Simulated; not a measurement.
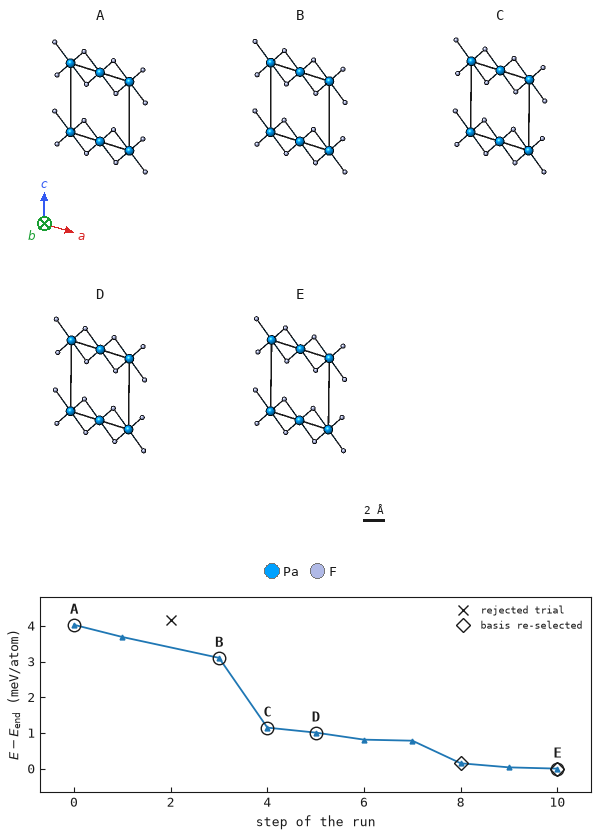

Frames of a relaxation of a crystal of PaF2 (built on the CdCl2 type) (coarse preliminary run), marked on the history of the run. A ball-and-stick model of the conventional cell (2 times the calculation's cell), seen along the b axis. Lengths and directions refer to the drawn axes.

Case: volume 23.030 Å^3/atom.

The calculation used DFT PBE+U, scalar-relativistic, plane waves, PAW.

Input file:
```yaml
crystal:
  lattice:
    - [1.7475906962, 1.0302357749, 6.4602843456]
    - [-1.7568227906, 1.014302111, 6.4663806418]
    - [-0.0184150048, -2.0285758258, 6.4602843456]
  atoms:
    - { symbol: Pa, position: [0.0, 0.0, 0.0], spin: 1.78 }
    - { symbol: F, position: [0.2700133704, 0.226900197, 0.2700133704] }
    - { symbol: F, position: [0.7299866296, 0.773099803, 0.7299866296] }
basis:
  ecutwfc: 420
  ecutrho_ratio: 4
kpoints:
  mp_grid: { grid: [6, 6, 6] }
hamiltonian:
  xc: pbe
  hubbard:
    sites:
      - { species: Pa, l: f, u_eff: 3.0, starting_ns: start.occupation_matrices }
    ns_hold: { iters: 6 }
scf:
  occupations: { method: gaussian, width: 0.05 }
  lower_state_search: "off"
output:
  forces: true
  stress: true
  eigenvalues: true
  populations: true
magnetization:
  spin_polarized: true
relax:
  f_tol: 0.01
  max_steps: 40
  cell: { stress_tol: 0.1, fix: [volume] }
```

Run as
```bash
dft run input.yaml --threads 2 --pin off --max-ram 3072MiB --backend cpu --events-out ev --progress --plain --runs-dir out
```

Q: Describe the path.

A: The largest moves relative to the cell, 0.036 Å, are those of F2 and F3. F3 goes along [1 0 −1]. Pa stays in place. The drawn cell changes at constant volume: a 6.054 → 5.948 Å (−1.8 %), b 3.532 → 3.468 Å (−1.8 %), c 6.777 → 6.997 Å (+3.2 %), β 107.5° → 106.8°. Among the contacts that change: Pa1–Pa1 3.532 → 3.468 Å, Pa1–Pa1 (another image) 3.504 → 3.442 Å, Pa1–F2 2.593 → 2.563 Å. Bond angles that change, for instance: F2–Pa1–F3 89.9° → 91.9°, Pa1–F3–Pa1 90.1° → 88.1°, F2–Pa1–F2 90.1° → 88.1°. The space group stays C2/m (No. 12). The energy falls by 4.0 meV per atom in 7 accepted moves (10 points after the start). Largest force component: 0.038 eV/Å at the start, 0.0017 eV/Å at the end. Pressure: −0.21 GPa at the start and −0.20 GPa at the end. The line search rejected the trial step at point 2 of the run. The SCF was repeated twice at an unchanged geometry on a basis and grid sized afresh for the cell, which shifted the energy by 0.6 meV per atom at most. The run may lie on a higher electronic state than the lowest, so the end point isn't shown to be the ground-state structure. From step 0 to 3: energy −0.9 meV per atom. From step 3 to 4: F atoms move most (0.02 Å), energy −2.0 meV per atom. From step 4 to 5: energy −0.1 meV per atom. From step 5 to 10: energy −1.0 meV per atom.

```tsv
step	E − E(0), meV/atom	largest force component, eV/Å	pressure, GPa	note
0	0.00	0.0379	-0.21	
1	-0.34	0.0661	-1.41	
2	0.12	0.2212	-1.87	rejected
3	-0.93	0.0817	-1.39	
4	-2.88	0.0891	-0.82	
5	-3.02	0.0635	-0.77	
6	-3.22	0.0263	-0.55	
7	-3.25	0.0001	-0.44	
8	-3.88	0.0006	-0.40	same geometry, new basis
9	-3.99	0.0018	-0.21	
10	-4.03	0.0017	-0.20	same geometry, new basis
```

The PBE+U fixed-volume relaxation behind this (3 atoms in its input) needed 4.2 min of wall time on 2 threads of Intel Xeon Platinum 8488C (Sapphire Rapids). The host was shared, and the program was a development build.
